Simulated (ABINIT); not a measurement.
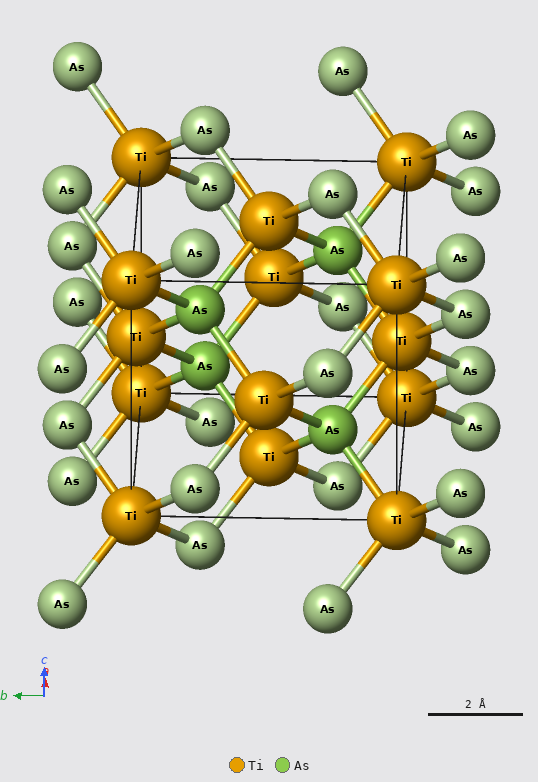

*The structure (ball-and-stick view of the cell 4 times as large as that of the calculation, set on its symmetry axes, seen at an oblique angle; neighbours outside the cell are drawn fainter). An atom can appear more than once, as a periodic image.*

Near neighbours in the periodic cell (some may lie outside the picture): Ti has 4 As at 2.46 Å; As has 4 Ti at 2.46 Å.

## TiAs: optical-spectrum calculation (part 1 of 2)

The run: optical-spectrum calculation of TiAs (F-43m, 2 atoms in the cell). Method and program: Kohn-Sham DFT of a periodic cell, PBEsol, PseudoDojo NC SR PBEsol v0.4.1 standard, no spin polarisation (ABINIT 10.8.3).

The structure was built on a prototype by a generator; it need not be a known phase.

## Input
```
# Datasets
ndtset 3

# Pseudopotentials
pp_dirpath "./"
pseudos "Ti.upf, As.upf"

# Structure
acell 7.6014374007 7.6014374007 7.6014374007
rprim
     0.0000000000     0.7071067812     0.7071067812
     0.7071067812     0.0000000000     0.7071067812
     0.7071067812     0.7071067812     0.0000000000
ntypat 2
znucl 22 33
natom 2
typat 1 2
chkprim 0
chksymtnons 0
tolsym 1.0e-6
xred
            0.0            0.0            0.0
            3/4            3/4            3/4

# Plane-wave basis
ecut 42.0
ecutsm 0.5

# k points
ngkpt 6 6 6
nshiftk 4
shiftk
     0.5000000000     0.5000000000     0.5000000000
     0.5000000000     0.0000000000     0.0000000000
     0.0000000000     0.5000000000     0.0000000000
     0.0000000000     0.0000000000     0.5000000000
istwfk *1

# Exchange and correlation
ixc -116133

# Bands and occupations
occopt 3
tsmear 0.2 eV

# SCF cycle
nstep 80
nline 6

# Output
iomode 3
prteig 0
prtebands 0

# Dataset 1: ground state
nband1 18
tolvrs1 1.0e-12
prtden1 1
prtwf1 0
kptopt1 1

# Dataset 2: empty bands at fixed density
iscf2 -3
getden2 1
nband2 26
nbdbuf2 4
tolwfr2 1.0e-12
nstep2 120
prtden2 0
kptopt2 1

# Dataset 3: wave functions and velocity matrix elements in the full zone
optdriver3 8
wfk_task3 "wfk_optics_fullbz"
getwfk3 2
nband3 22
kptopt3 1
prtevk3 1
inclvkb3 2
```

## File optic.abi
```
&FILES
 ddkfile_1 = 'runo_DS3_1_EVK.nc',
 ddkfile_2 = 'runo_DS3_2_EVK.nc',
 ddkfile_3 = 'runo_DS3_3_EVK.nc',
 wfkfile = 'runo_DS3_WFK.nc'
/
&PARAMETERS
 broadening = 0.001837,
 domega = 0.002,
 maxomega = 0.8,
 scissor = 0.000000,
 tolerance = 0.002
/
&COMPUTATIONS
 num_lin_comp = 1,
 lin_comp = 11,
 num_nonlin_comp = 0
/
```

Hardware: 1 thread of Arm Neoverse V1, 24 GiB of memory available, shared host.

Launched with:
```bash
abinit run.abi > log 2>&1
optic optic.abi > optic.log 2>&1
```

## Output
```
.Version 10.8.3 of ABINIT
 DATASET    1 : space group F-4 3 m (#216); Bravais cF (face-center cubic)
================================================================================
 Values of the parameters that define the memory need for DATASET  1.
     intxc =       0    ionmov =       0      iscf =       7    lmnmax =       6
     lnmax =       6     mgfft =      48  mpssoang =       3    mqgrid =    3001
     natom =       2  nloc_mem =       1    nspden =       1   nspinor =       1
    nsppol =       1      nsym =      24    n1xccc =    2501    ntypat =       2
    occopt =       3   xclevel =       2
       mpw =        4054          nfft =      110592          nkpt =          28
================================================================================
================================================================================

 DATASET    2 : space group F-4 3 m (#216); Bravais cF (face-center cubic)
================================================================================
 Values of the parameters that define the memory need for DATASET  2.
     intxc =       0    ionmov =       0      iscf =      -3    lmnmax =       6
     lnmax =       6     mgfft =      48  mpssoang =       3    mqgrid =    3001
     natom =       2  nloc_mem =       1    nspden =       1   nspinor =       1
    nsppol =       1      nsym =      24    n1xccc =    2501    ntypat =       2
    occopt =       3   xclevel =       2
       mpw =        4054          nfft =      110592          nkpt =          28
================================================================================
================================================================================

 DATASET    3 : space group F-4 3 m (#216); Bravais cF (face-center cubic)
================================================================================
 Values of the parameters that define the memory need for DATASET  3.
     intxc =       0    ionmov =       0      iscf =       7    lmnmax =       6
     lnmax =       6     mgfft =      48  mpssoang =       3    mqgrid =    3001
     natom =       2  nloc_mem =       1    nspden =       1   nspinor =       1
    nsppol =       1      nsym =      24    n1xccc =    2501    ntypat =       2
    occopt =       3   xclevel =       2
       mpw =        4054          nfft =      110592          nkpt =          28
================================================================================
================================================================================

--------------------------------------------------------------------------------
------------- Echo of variables that govern the present computation ------------
--------------------------------------------------------------------------------
 -outvars: echo values of preprocessed input variables --------
            acell      7.6014374007E+00  7.6014374007E+00  7.6014374007E+00 Bohr
              amu      4.78800000E+01  7.49215900E+01
          chkprim           0
      chksymtnons           0
             ecut      4.20000000E+01 Hartree
           ecutsm      5.00000000E-01 Hartree
           getden1          0
           getden2          1
           getden3          0
           getwfk1          0
           getwfk2          0
           getwfk3          2
             iscf1          7
             iscf2         -3
             iscf3          7
              ixc     -116133
           jdtset        1    2    3
         kptrlatt        6   -6    6     -6    6    6     -6   -6    6
          kptrlen      6.45003352E+01
            natom           2
            nband1         18
            nband2         26
            nband3         22
           nbdbuf1          0
           nbdbuf2          4
           nbdbuf3          0
           ndtset           3
            ngfft          48      48      48
             nkpt          28
            nline           6
            nstep1         80
            nstep2        120
            nstep3         80
             nsym          24
           ntypat           2
           occopt           3
        optdriver1          0
        optdriver2          0
        optdriver3          8
           prtden1          1
           prtden2          0
           prtden3          1
        prtebands           0
           prteig           0
           prtevk1          0
           prtevk2          0
           prtevk3          1
            prtwf1          0
            prtwf2          1
            prtwf3          1
            rprim      0.0000000000E+00  7.0710678120E-01  7.0710678120E-01
                       7.0710678120E-01  0.0000000000E+00  7.0710678120E-01
                       7.0710678120E-01  7.0710678120E-01  0.0000000000E+00
           shiftk      5.00000000E-01  5.00000000E-01  5.00000000E-01
          spgroup         216
           tolsym      1.00000000E-06
           tolvrs1     1.00000000E-12
           tolvrs2     0.00000000E+00
           tolvrs3     0.00000000E+00
           tolwfr1     0.00000000E+00
           tolwfr2     1.00000000E-12
           tolwfr3     0.00000000E+00
           tsmear      7.34986444E-03 Hartree
            typat      1  2
         wfk_task1          0
         wfk_task2          0
         wfk_task3          7
           xangst      0.0000000000E+00  0.0000000000E+00  0.0000000000E+00
                       4.2665134322E+00  4.2665134322E+00  4.2665134322E+00
            xcart      0.0000000000E+00  0.0000000000E+00  0.0000000000E+00
                       8.0625418994E+00  8.0625418994E+00  8.0625418994E+00
             xred      0.0000000000E+00  0.0000000000E+00  0.0000000000E+00
                       7.5000000000E-01  7.5000000000E-01  7.5000000000E-01
            znucl       22.00000   33.00000

================================================================================

 chkinp: Checking input parameters for consistency, jdtset=   1.

 chkinp: Checking input parameters for consistency, jdtset=   2.

 chkinp: Checking input parameters for consistency, jdtset=   3.

================================================================================
== DATASET  1 ==================================================================

--- !DatasetInfo
iteration_state: {dtset: 1, }
dimensions: {natom: 2, nkpt: 28, mband: 18, nsppol: 1, nspinor: 1, nspden: 1, mpw: 4054, }
cutoff_energies: {ecut:  42.0, pawecutdg:  -1.0, }
electrons: {nelect:   2.70000000E+01, charge:   0.00000000E+00, occopt:   3.00000000E+00, tsmear:   7.34986444E-03, }
meta: {optdriver: 0, ionmov: 0, optcell: 0, iscf: 7, paral_kgb: 0, }
...

 Real(R)+Recip(G) space primitive vectors, cartesian coordinates (Bohr,Bohr^-1):
 R(1)=  0.0000000  5.3750279  5.3750279  G(1)= -0.0930228  0.0930228  0.0930228
 R(2)=  5.3750279  0.0000000  5.3750279  G(2)=  0.0930228 -0.0930228  0.0930228
 R(3)=  5.3750279  5.3750279  0.0000000  G(3)=  0.0930228  0.0930228 -0.0930228
 Unit cell volume ucvol=  3.1057906E+02 bohr^3
 Angles (23,13,12)=  6.00000000E+01  6.00000000E+01  6.00000000E+01 degrees

 getcut: wavevector=  0.0000  0.0000  0.0000  ngfft=  48  48  48
         ecut(hartree)=     42.000   => boxcut(ratio)=   2.16449

--- Pseudopotential description ------------------------------------------------
- pspini: atom type   1  psp file is ./Ti.upf
  22.00000  12.00000  180301                  znucl, zion, pspdat
12 -116133 2 -1 1586                          pspcod,pspxc,lmax,lloc,mmax
     nproj     2     2     2

- pspini: atom type   2  psp file is ./As.upf
  33.00000  15.00000  180301                  znucl, zion, pspdat
12 -116133 2 -1 1342                          pspcod,pspxc,lmax,lloc,mmax
     nproj     2     2     2

   1.17614040E+03                                ecore*ucvol(ha*bohr**3)
--------------------------------------------------------------------------------

================================================================================

--- !BeginCycle
iteration_state: {dtset: 1, }
solver: {iscf: 7, nstep: 80, nline: 6, wfoptalg: 0, }
tolerances: {tolvrs: 1.00E-12, }
...

     iter   Etot(hartree)      deltaE(h)  residm     vres2
 ETOT  1  -165.13925845844    -1.651E+02 1.210E-01 3.333E+02
 ETOT  2  -164.95807570584     1.812E-01 3.546E-02 2.157E+03
 ETOT  3  -165.25613470808    -2.981E-01 2.312E-03 1.161E+00
 ETOT  4  -165.25633235919    -1.977E-04 1.636E-04 3.829E-02
 ETOT  5  -165.25633708501    -4.726E-06 8.088E-05 3.102E-03
 ETOT  6  -165.25633736990    -2.849E-07 6.309E-05 2.176E-04
 ETOT  7  -165.25633738760    -1.770E-08 4.942E-05 2.029E-06
 ETOT  8  -165.25633738785    -2.520E-10 4.216E-05 4.709E-07
 ETOT  9  -165.25633738790    -5.008E-11 3.235E-05 5.617E-09
 ETOT 10  -165.25633738790    -4.292E-12 2.814E-05 3.379E-10
 ETOT 11  -165.25633738790    -8.527E-14 2.171E-05 4.229E-12
 ETOT 12  -165.25633738790     5.770E-12 1.937E-05 4.052E-15

 At SCF step   12       vres2   =  4.05E-15 < tolvrs=  1.00E-12 =>converged.

 Cartesian components of stress tensor (hartree/bohr^3)
  sigma(1 1)= -2.70492805E-05  sigma(3 2)=  0.00000000E+00
  sigma(2 2)= -2.70492805E-05  sigma(3 1)=  0.00000000E+00
  sigma(3 3)= -2.70492805E-05  sigma(2 1)=  0.00000000E+00
```

Time and hardware: the ABINIT run behind this (2 atoms in its input) took 4.9 min of wall time on one thread of Arm Neoverse V1. The machine was shared, so the time is rough.
